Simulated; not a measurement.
**C$_{2}$H$_{2}$BFLi (charge +1): density, localisation and related maps**

The calculation's input:

```
crystal:
  periodic: [false, false, false]
  atoms:
    - symbol: C
      position_ang: [0.915415, -2.361101, 0.134343]
    - symbol: C
      position_ang: [0.607610, -3.515026, 0.367069]
    - symbol: B
      position_ang: [1.361666, -0.969474, -0.131543]
    - symbol: F
      position_ang: [0.377089, -0.049289, -0.557061]
    - symbol: Li
      position_ang: [-0.938176, 0.994162, -1.078533]
    - symbol: H
      position_ang: [0.343198, -4.532204, 0.573577]
    - symbol: H
      position_ang: [2.442784, -0.501056, -0.039357]
basis:
  gaussian:
    orbitals: def2-TZVPD
total_charge: 1
hamiltonian:
  xc: {name: PBE0}
output:
  forces: true
  orbitals: {seedname: orbitals}
```

Launched as:

```sh
dft run input.yaml --threads 1 --pin off --max-ram 2610MiB --events-out events.jsonl --progress --plain --runs-dir runs
```

Geometry: B3LYP/6-31G*.

Level of theory: isolated molecule in a Gaussian basis; Kohn-Sham density functional theory, functional PBE0.

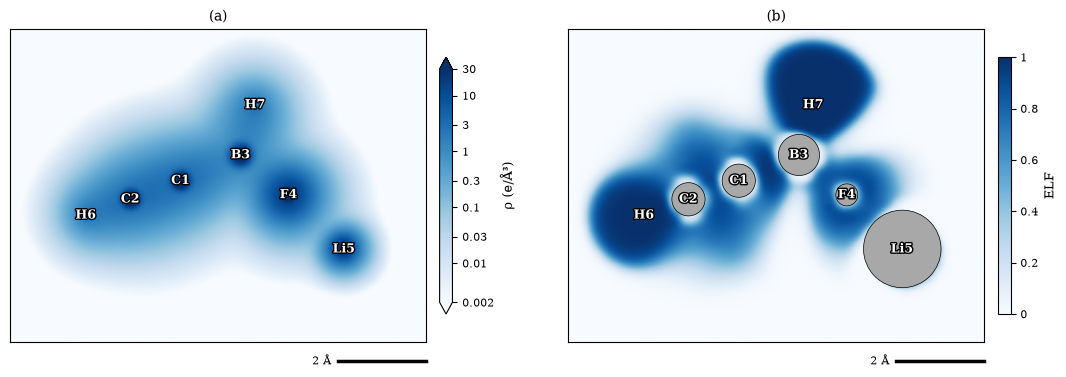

Figure 1. (a) electron density; (b) electron localisation function on the molecular plane. Grey discs cover the atomic cores in the ELF map.

Describe what can be read from this map.

Answer.
- The plane passes through C, B, F, Li and H nuclei.
- C–C (1.22 Å): the density is about 2.8 e/Å³ at the midpoint; the ELF peaks at about 0.85 between the atoms: a multiple bond.
- B–F (1.41 Å): the density is about 1.7 e/Å³ at the midpoint; the ELF peaks at about 0.85 between the atoms (a polar covalent bond).
- C–B (1.49 Å): ρ at the midpoint is about 1.6 e/Å³; the ELF peaks at about 1 between the atoms, as expected for localised, covalent bonding.
- Li–F (1.76 Å): ρ at the midpoint is about 0.45 e/Å³; the ELF peaks at about 0.85 in the valence shell of F, 0.5 Å from its nucleus, and falls to about 0.05 next to Li: a closed-shell, largely ionic contact.
- C–H (1.07 Å): ρ at the midpoint is about 2.2 e/Å³; the ELF climbs to about 1 towards the hydrogen, as it does in any bond to H: a covalent bond by its length.

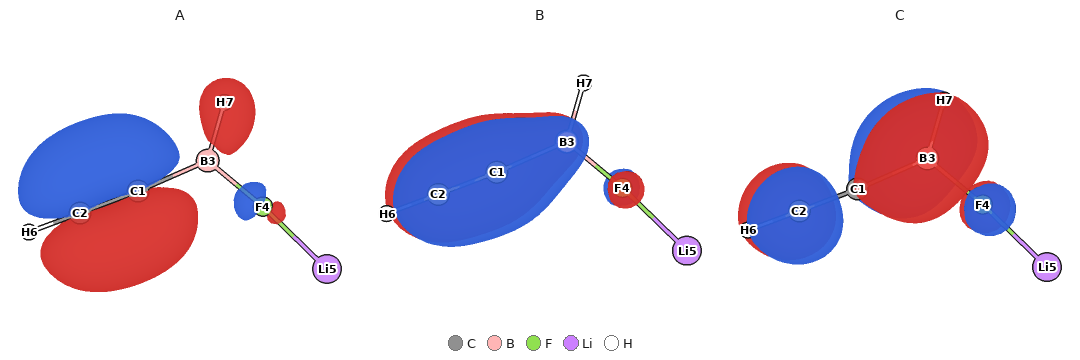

Figure 2. Three frontier orbitals at ±0.1 Å⁻³ᐟ² (red and blue are the two phases), in no order.

Order the three orbitals by energy and name them.

Answer. B is the HOMO−1 (−12.90 eV). It lies mainly on C1 (about 45 %), C2 (about 40 %) and B3 (about 10 %); it changes sign across the molecular plane (π type); π-bonding across C1–C2. A is the HOMO (−12.55 eV). It lies mainly on C2 (about 45 %) and C1 (about 40 %); it is symmetric in the molecular plane (an in-plane orbital: σ, lone-pair or in-plane π type). C is the LUMO (−6.35 eV). By Hirshfeld shares it lies mainly on B3 (about 45 %), C2 (about 25 %), C1 (about 15 %) and F4 (about 5 %); it changes sign across the molecular plane (π type); π-bonding across C1–B3; π-antibonding (a node) across C1–C2.

What is the HOMO–LUMO gap?

Answer. 6.20 eV between the orbital energies.

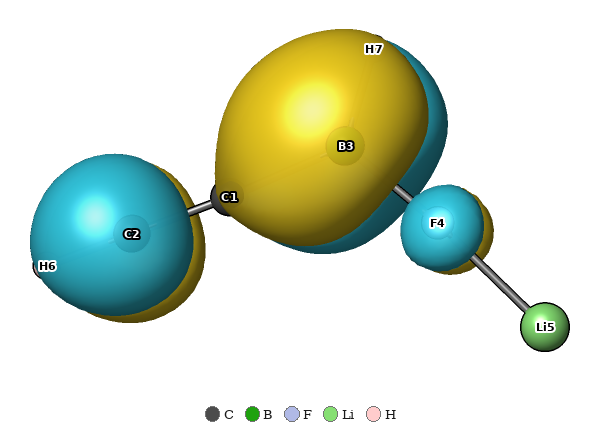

Figure 3. One frontier orbital at ±0.1 Å⁻³ᐟ² (yellow and cyan are the two phases), seen across its widest extent.

Which orbital is it: HOMO or LUMO?

Answer. The LUMO, at −6.35 eV. Its weight (Hirshfeld) is mainly on B3 (about 45 %), C2 (about 25 %), C1 (about 15 %) and F4 (about 5 %); it changes sign across the molecular plane (π type); π-bonding across C1–B3; π-antibonding (a node) across C1–C2.

Timing: the run behind this (7 atoms in its input) took 6 s (wall time) on one thread of Arm Neoverse V2. The host was shared with other jobs. The program was a development build.
